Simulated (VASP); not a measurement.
Run report: Hf2S, geometry relaxation (part 1 of 3)

Hf2S (P4/mmm, 3 atoms in the cell), computed with Kohn-Sham DFT of a periodic cell, PBE, VASP PAW PBE potentials, recommended, no spin polarisation (VASP 6.6.1).

The structure was built on a prototype by a generator; it need not be a known phase.

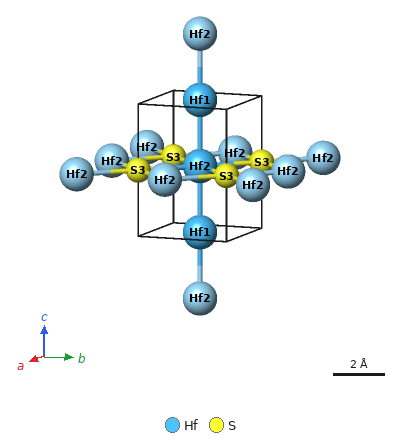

*The input geometry (ball-and-stick view of the cell of the calculation, seen slightly off an axis; neighbours outside the cell are drawn fainter; atoms are numbered from 1 in the order of the input).*

Near neighbours in the crystal (not all of them lie inside the picture): Hf has 2 Hf at 2.63 Å; Hf has 2 Hf at 2.63 Å and 4 S at 2.63 Å; S has 4 Hf at 2.63 Å.

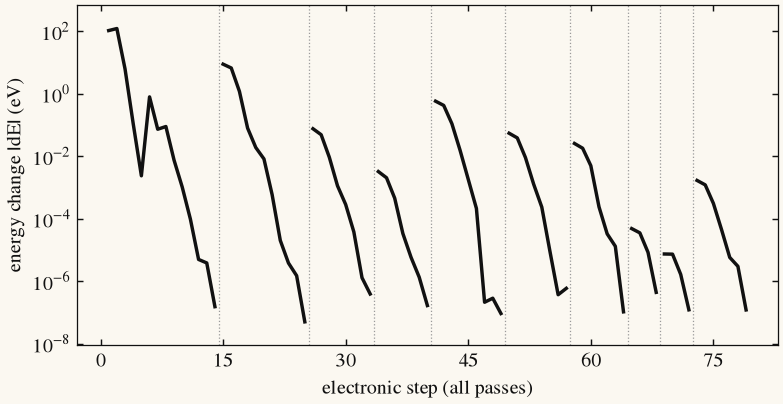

*Convergence of the self-consistent field: energy change |dE| against the electronic step. Each stretch between dotted lines is the SCF of one geometry step of a relaxation.*

The 10 ionic steps take 4 to 14 electronic steps each. The density is held fixed in the first few steps, and dE rises again when its update begins.

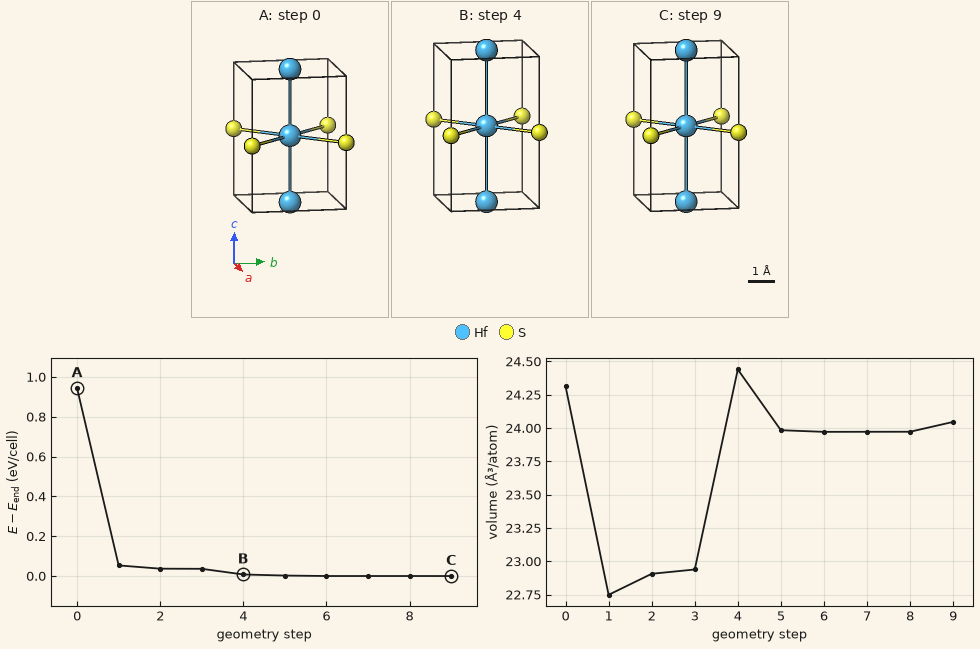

*Frames of the relaxation (ball-and-stick view of the cell of the calculation, seen slightly off an axis) above the curves, on which the letters mark them (steps are counted from 0).*

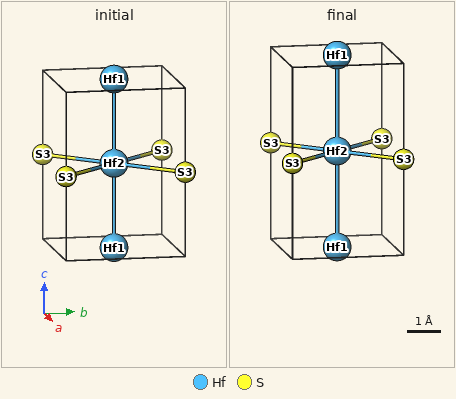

*Before (left) and after (right) the relaxation, at one scale (ball-and-stick view of the cell of the calculation, seen slightly off an axis).*

After 9 geometry steps the energy has fallen by 0.943 eV per cell of the calculation. All forces vanish by symmetry, so only the cell relaxes. The atoms keep their places relative to the cell (all moves are under 0.005 Å). Cell: a = b 3.725 → 3.472 Å (−6.8 %), c 5.257 → 5.985 Å (+13.9 %). Volume −1.1 %. Among the contacts that change: Hf1–Hf2 2.629 → 2.993 Å, Hf2–S3 2.634 → 2.455 Å. The space group stays P4/mmm (No. 123). (Atoms are counted from 1 in the order of the input.)

The input and output of the run follow.

## INCAR
```
PREC     = Accurate       # precision mode
ENCUT    = 600            # plane-wave cutoff, eV
EDIFF    = 1E-6           # SCF threshold, eV
ISMEAR   = 0              # smearing method
SIGMA    = 0.05           # smearing width, eV
LREAL    = False          # projectors in reciprocal space
LASPH    = True           # aspherical terms in the spheres
NELM     = 100            # most SCF steps
ALGO     = Normal         # electronic algorithm
ISIF     = 3              # what is computed and relaxed
LWAVE    = False          # write WAVECAR
LCHARG   = False          # write CHGCAR
GGA      = PE             # functional
IBRION   = 2              # ionic algorithm
NSW      = 60             # ionic steps
EDIFFG   = -0.01          # ionic threshold
```

## KPOINTS
```
Automatic mesh
0
Gamma
  7 7 5
```

## POSCAR
```
Hf2S
1.0
    3.7249087300      0.0000000000      0.0000000000
    0.0000000000      3.7249087300      0.0000000000
    0.0000000000      0.0000000000      5.2570530500
Hf S
2 1
Direct
    0.5000000000      0.5000000000      0.0000000000
    0.5000000000      0.5000000000      0.5000000000
    0.0000000000      0.0000000000      0.5000000000
```

Launch command:
```bash
cat potpaw_PBE.64/Hf_pv/POTCAR potpaw_PBE.64/S/POTCAR > POTCAR
mpirun -np 1 vasp_std > vasp.out
```

## OSZICAR
```
N       E                     dE             d eps       ncg     rms          rms(c)
DAV:   1     0.106075471640E+03    0.10608E+03   -0.15562E+04  1028   0.157E+03
DAV:   2    -0.171109268756E+02   -0.12319E+03   -0.12165E+03  1290   0.313E+02
DAV:   3    -0.233906233892E+02   -0.62797E+01   -0.61704E+01  1473   0.486E+01
DAV:   4    -0.235015300992E+02   -0.11091E+00   -0.10996E+00  1320   0.677E+00
DAV:   5    -0.235039065438E+02   -0.23764E-02   -0.23734E-02  1492   0.866E-01    0.425E+01
DAV:   6    -0.227049681668E+02    0.79894E+00   -0.38140E+00  1386   0.874E+00    0.267E+01
DAV:   7    -0.226313626694E+02    0.73605E-01   -0.22542E+00  1392   0.761E+00    0.478E+00
DAV:   8    -0.225415581223E+02    0.89805E-01   -0.92074E-01  1398   0.438E+00    0.224E+00
DAV:   9    -0.225340397590E+02    0.75184E-02   -0.46358E-02  1291   0.118E+00    0.113E+00
DAV:  10    -0.225330070597E+02    0.10327E-02   -0.61560E-03  1432   0.463E-01    0.252E-01
DAV:  11    -0.225329099741E+02    0.97086E-04   -0.90651E-04  1394   0.169E-01    0.779E-02
DAV:  12    -0.225329149604E+02   -0.49863E-05   -0.14026E-04  1354   0.725E-02    0.234E-02
DAV:  13    -0.225329111101E+02    0.38503E-05   -0.30166E-05  1331   0.297E-02    0.899E-03
DAV:  14    -0.225329112633E+02   -0.15321E-06   -0.30484E-06  1016   0.118E-02
   1 F= -.22532911E+02 E0= -.22528323E+02  d E =-.225329E+02
       N       E                     dE             d eps       ncg     rms          rms(c)
DAV:   1    -0.314451432553E+02   -0.89122E+01   -0.27913E+02  1022   0.117E+02    0.283E+01
DAV:   2    -0.247265987422E+02    0.67185E+01   -0.19856E+01  1282   0.216E+01    0.857E+00
DAV:   3    -0.235306590876E+02    0.11959E+01   -0.26723E+00  1342   0.756E+00    0.641E+00
DAV:   4    -0.234508074083E+02    0.79852E-01   -0.35530E-01  1372   0.296E+00    0.439E+00
DAV:   5    -0.234317135713E+02    0.19094E-01   -0.19026E-01  1386   0.184E+00    0.263E+00
DAV:   6    -0.234234732471E+02    0.82403E-02   -0.43862E-02  1376   0.978E-01    0.275E-01
DAV:   7    -0.234228809894E+02    0.59226E-03   -0.58443E-03  1452   0.392E-01    0.799E-02
DAV:   8    -0.234229012357E+02   -0.20246E-04   -0.21638E-04  1202   0.993E-02    0.409E-02
DAV:   9    -0.234229050670E+02   -0.38313E-05   -0.20429E-05  1485   0.205E-02    0.244E-02
DAV:  10    -0.234229035635E+02    0.15035E-05   -0.10037E-05  1094   0.131E-02    0.381E-03
DAV:  11    -0.234229036136E+02   -0.50092E-07   -0.32746E-07   649   0.431E-03
   2 F= -.23422904E+02 E0= -.23420868E+02  d E =-.889992E+00
       N       E                     dE             d eps       ncg     rms          rms(c)
DAV:   1    -0.234992202788E+02   -0.76317E-01   -0.20271E+00  1026   0.102E+01    0.295E+00
DAV:   2    -0.234500465891E+02    0.49174E-01   -0.12822E-01  1291   0.202E+00    0.103E+00
DAV:   3    -0.234407370689E+02    0.93095E-02   -0.40406E-02  1358   0.833E-01    0.746E-01
DAV:   4    -0.234395989410E+02    0.11381E-02   -0.44007E-03  1352   0.291E-01    0.536E-01
DAV:   5    -0.234393123725E+02    0.28657E-03   -0.10073E-03  1306   0.177E-01    0.162E-01
DAV:   6    -0.234392743871E+02    0.37985E-04   -0.29089E-04  1409   0.590E-02    0.518E-02
DAV:   7    -0.234392730933E+02    0.12938E-05   -0.66496E-06  1185   0.171E-02    0.150E-02
DAV:   8    -0.234392727025E+02    0.39077E-06   -0.13105E-06   804   0.655E-03
   3 F= -.23439273E+02 E0= -.23437460E+02  d E =-.906361E+00
       N       E                     dE             d eps       ncg     rms          rms(c)
DAV:   1    -0.234425176555E+02   -0.32446E-02   -0.87783E-02  1022   0.211E+00    0.599E-01
DAV:   2    -0.234404631400E+02    0.20545E-02   -0.46351E-03  1275   0.398E-01    0.212E-01
DAV:   3    -0.234400072999E+02    0.45584E-03   -0.12473E-03  1354   0.182E-01    0.115E-01
DAV:   4    -0.234399735663E+02    0.33734E-04   -0.14990E-04  1381   0.606E-02    0.799E-02
DAV:   5    -0.234399677308E+02    0.58355E-05   -0.49122E-05  1414   0.285E-02    0.208E-02
DAV:   6    -0.234399663841E+02    0.13466E-05   -0.85976E-06  1068   0.146E-02    0.116E-02
DAV:   7    -0.234399662174E+02    0.16670E-06   -0.37916E-07   553   0.525E-03
   4 F= -.23439966E+02 E0= -.23438216E+02  d E =-.907055E+00
       N       E                     dE             d eps       ncg     rms          rms(c)
DAV:   1    -0.240219522971E+02   -0.58199E+00   -0.14097E+01  1036   0.273E+01    0.924E+00
DAV:   2    -0.235966198600E+02    0.42533E+00   -0.11194E+00  1117   0.661E+00    0.232E+00
DAV:   3    -0.234861181839E+02    0.11050E+00   -0.32426E-01  1142   0.302E+00    0.109E+00
DAV:   4    -0.234705119426E+02    0.15606E-01   -0.63361E-02  1415   0.148E+00    0.880E-01
DAV:   5    -0.234686811060E+02    0.18308E-02   -0.91226E-03  1359   0.522E-01    0.669E-01
DAV:   6    -0.234684672253E+02    0.21388E-03   -0.20411E-03  1168   0.260E-01    0.711E-02
DAV:   7    -0.234684670126E+02    0.21271E-06   -0.13540E-04  1325   0.698E-02    0.468E-02
DAV:   8    -0.234684667267E+02    0.28588E-06   -0.10508E-05  1335   0.197E-02    0.761E-03
DAV:   9    -0.234684666342E+02    0.92551E-07   -0.24413E-06  1007   0.648E-03
   5 F= -.23468467E+02 E0= -.23465507E+02  d E =-.285004E-01
       N       E                     dE             d eps       ncg     rms          rms(c)
DAV:   1    -0.235232894566E+02   -0.54823E-01   -0.12501E+00  1028   0.817E+00    0.282E+00
DAV:   2    -0.234844369067E+02    0.38853E-01   -0.94099E-02  1116   0.194E+00    0.696E-01
DAV:   3    -0.234753277591E+02    0.91091E-02   -0.25041E-02  1131   0.893E-01    0.392E-01
DAV:   4    -0.234740344469E+02    0.12933E-02   -0.50409E-03  1386   0.392E-01    0.315E-01
DAV:   5    -0.234737978879E+02    0.23656E-03   -0.10178E-03  1367   0.157E-01    0.205E-01
DAV:   6    -0.234737888974E+02    0.89904E-05   -0.19323E-04  1198   0.868E-02    0.253E-02
DAV:   7    -0.234737892677E+02   -0.37030E-06   -0.11153E-05  1348   0.213E-02    0.166E-02
DAV:   8    -0.234737898598E+02   -0.59203E-06   -0.99653E-07   698   0.649E-03
   6 F= -.23473790E+02 E0= -.23471093E+02  d E =-.338236E-01
       N       E                     dE             d eps       ncg     rms          rms(c)
DAV:   1    -0.234995662779E+02   -0.25777E-01   -0.87787E-01  1022   0.656E+00    0.145E+00
DAV:   2    -0.234814433369E+02    0.18123E-01   -0.37777E-02  1260   0.116E+00    0.537E-01
DAV:   3    -0.234764397450E+02    0.50036E-02   -0.12913E-02  1405   0.573E-01    0.314E-01
DAV:   4    -0.234761986606E+02    0.24108E-03   -0.14573E-03  1391   0.177E-01    0.214E-01
DAV:   5    -0.234761657321E+02    0.32928E-04   -0.51108E-04  1369   0.864E-02    0.676E-02
DAV:   6    -0.234761525879E+02    0.13144E-04   -0.11986E-04  1315   0.465E-02    0.305E-02
DAV:   7    -0.234761524831E+02    0.10477E-06   -0.63573E-06  1155   0.156E-02
   7 F= -.23476152E+02 E0= -.23473359E+02  d E =-.236262E-02
       N       E                     dE             d eps       ncg     rms          rms(c)
DAV:   1    -0.234762010915E+02   -0.48504E-04   -0.15598E-03  1026   0.277E-01    0.606E-02
DAV:   2    -0.234761656830E+02    0.35408E-04   -0.77281E-05  1301   0.502E-02    0.231E-02
DAV:   3    -0.234761572840E+02    0.83990E-05   -0.21899E-05  1244   0.215E-02    0.155E-02
DAV:   4    -0.234761568433E+02    0.44073E-06   -0.16976E-06   858   0.634E-03
   8 F= -.23476157E+02 E0= -.23473353E+02  d E =-.236698E-02
       N       E                     dE             d eps       ncg     rms          rms(c)
DAV:   1    -0.234761647377E+02   -0.74537E-05   -0.30787E-04  1026   0.123E-01    0.264E-02
DAV:   2    -0.234761573721E+02    0.73656E-05   -0.17092E-05  1295   0.230E-02    0.103E-02
DAV:   3    -0.234761557188E+02    0.16533E-05   -0.47584E-06   931   0.975E-03    0.751E-03
DAV:   4    -0.234761555972E+02    0.12164E-06   -0.44971E-07   523   0.399E-03
   9 F= -.23476156E+02 E0= -.23473349E+02  d E =-.236574E-02
       N       E                     dE             d eps       ncg     rms          rms(c)
DAV:   1    -0.234778441983E+02   -0.16885E-02   -0.43477E-02  1020   0.150E+00    0.436E-01
DAV:   2    -0.234766262157E+02    0.12180E-02   -0.27699E-03  1124   0.334E-01    0.114E-01
DAV:   3    -0.234763156511E+02    0.31056E-03   -0.67280E-04  1114   0.151E-01    0.593E-02
DAV:   4    -0.234762709382E+02    0.44713E-04   -0.12109E-04  1334   0.675E-02    0.464E-02
DAV:   5    -0.234762651441E+02    0.57941E-05   -0.23753E-05  1399   0.210E-02    0.298E-02
DAV:   6    -0.234762621420E+02    0.30021E-05   -0.10035E-05  1373   0.167E-02    0.357E-03
DAV:   7    -0.234762620214E+02    0.12058E-06   -0.12336E-06   700   0.536E-03
  10 F= -.23476262E+02 E0= -.23473489E+02  d E =-.106424E-03
```

## Parts of OUTCAR
```
PREC = Accurate
   ENCUT = 600
   EDIFF = 1E-6
   ISMEAR = 0
   LREAL = False
   LASPH = True
   NELM = 100
   ISIF = 3
   GGA = PE
   IBRION = 2
   NSW = 60
   EDIFFG = -0.01

 ion  position               nearest neighbor table
   1  0.500  0.500  0.000-   2 2.63   2 2.63
   2  0.500  0.500  0.500-   1 2.63   1 2.63   3 2.63   3 2.63   3 2.63   3 2.63
   3  0.000  0.000  0.500-   2 2.63   2 2.63   2 2.63   2 2.63

  LATTYP: Found a simple tetragonal cell.
 ALAT       =     3.7249087300
 C/A-ratio  =     1.4113239897

  Lattice vectors:

 A1 = (   3.7249087300,   0.0000000000,   0.0000000000)
 A2 = (   0.0000000000,   3.7249087300,   0.0000000000)
 A3 = (   0.0000000000,   0.0000000000,   5.2570530500)

Analysis of symmetry for initial positions (statically):
=====================================================================
 Subroutine PRICEL returns:
 Original cell was already a primitive cell.

 Routine SETGRP: Setting up the symmetry group for a
 simple tetragonal supercell.

 Subroutine GETGRP returns: Found 16 space group operations
 (whereof 16 operations were pure point group operations)
 out of a pool of 16 trial point group operations.

The static configuration has the point symmetry D_4h.

Analysis of symmetry for dynamics (positions and initial velocities):
=====================================================================
 Subroutine PRICEL returns:
 Original cell was already a primitive cell.

 Routine SETGRP: Setting up the symmetry group for a
 simple tetragonal supercell.

 Subroutine GETGRP returns: Found 16 space group operations
 (whereof 16 operations were pure point group operations)
 out of a pool of 16 trial point group operations.

The dynamic configuration has the point symmetry D_4h.

 Subroutine INISYM returns: Found 16 space group operations
 (whereof 16 operations are pure point group operations),
 and found     1 'primitive' translations

----------------------------------------------------------------------------------------

                                     Primitive cell

  volume of cell :      72.9413
```

Time and hardware: the PBE cell relaxation behind this (3 atoms in its input) took 3.1 min of wall time on one MPI rank of Intel Xeon Platinum 8488C (Sapphire Rapids). The host was shared with other jobs.
